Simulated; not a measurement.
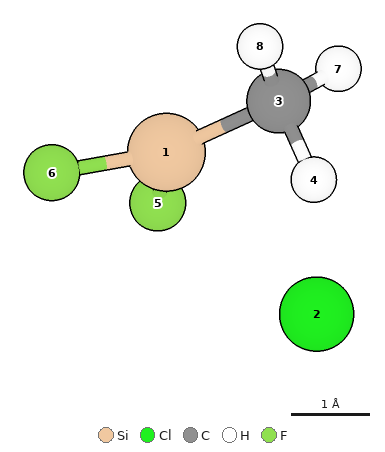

Starting structure of CH₃ClF₂Si. Style: ball-and-stick. Shown at a tilt.

The reaction that was planned forms Cl2–H4 and breaks Si1–Cl2, C3–H4 (atoms numbered from 1 in input order).

Level of theory: RKS PBE0-D4/def2-SVP.

The input:
```yaml
crystal:
  periodic: [false, false, false]
  atoms:
    - {symbol: Si, position_ang: [-0.596600, 0.596800, 0.680500]}
    - {symbol: Cl, position_ang: [-0.812700, -1.806100, -1.623500]}
    - {symbol: C, position_ang: [0.907900, 0.015100, -0.135400]}
    - {symbol: H, position_ang: [0.463300, -0.831400, -0.888700]}
    - {symbol: F, position_ang: [-1.636000, 1.697200, 0.232100]}
    - {symbol: F, position_ang: [-1.355200, 0.031200, 1.944200]}
    - {symbol: H, position_ang: [1.410300, 0.768600, -0.738700]}
    - {symbol: H, position_ang: [1.618900, -0.471500, 0.529600]}
basis:
  gaussian: {orbitals: def2-SVP}
hamiltonian: {xc: pbe0, dispersion: d4}
relax: {f_tol: 0.04, max_steps: 150, escape_saddle: false, constraints: [{distance: [1, 3]}, {distance: [0, 1]}, {distance: [2, 3]}]}
```

Command:
```bash
dft run in.yaml --threads 4 --pin off --events-out ev --progress --plain --max-ram 9574MiB
```

Where does the constrained relaxation end?

After 4 accepted moves (5 points after the start) the energy has fallen by 4.45 kcal/mol. The largest force component left free by the constraints goes from 0.66 to 0.014 eV/Å. The line search rejected the trial step at point 3 of the run, counted from 0. The largest moves after the best rigid fit, 0.14 Å, are those of F5 and F6. Largest moves by element: F 0.14 Å, H 0.12 Å, Cl 0.04 Å, Si 0.04 Å, C 0.03 Å. Among the contacts that change: Si1–C3 1.808 → 1.765 Å, C3–H7 1.088 → 1.099 Å, Si1–F5 1.579 → 1.584 Å. Bond angles that change, for instance: F5–Si1–F6 99.2° → 109.0°, Si1–C3–H4 101.5° → 95.4°, C3–Si1–F6 130.2° → 125.5°. Cost: 23 s on 4 threads of Intel Xeon @ 2.50GHz, with other jobs on the host.

Step by step:

| step | E − E(0), kcal/mol | largest force component, eV/Å | note |
| --- | --- | --- | --- |
| 0 | 0.00 | 0.6577 |  |
| 1 | -3.04 | 0.4323 |  |
| 2 | -3.81 | 0.5322 |  |
| 3 | -2.93 | 1.8823 | rejected |
| 4 | -4.42 | 0.0749 |  |
| 5 | -4.45 | 0.0138 |  |

Final geometry:

```xyz
8

Si   -0.6076    0.5656    0.6511
Cl   -0.8066   -1.8366   -1.6551
C     0.8897    0.0316   -0.1160
H     0.3607   -0.7960   -0.8349
F    -1.5413    1.7340    0.1306
F    -1.2404   -0.0542    1.9638
H     1.3650    0.8142   -0.7230
H     1.5804   -0.4589    0.5835
```

After the run, drawn alike:

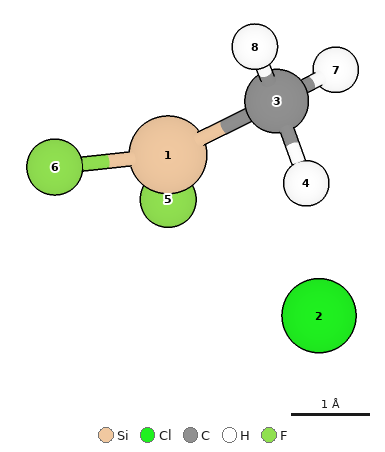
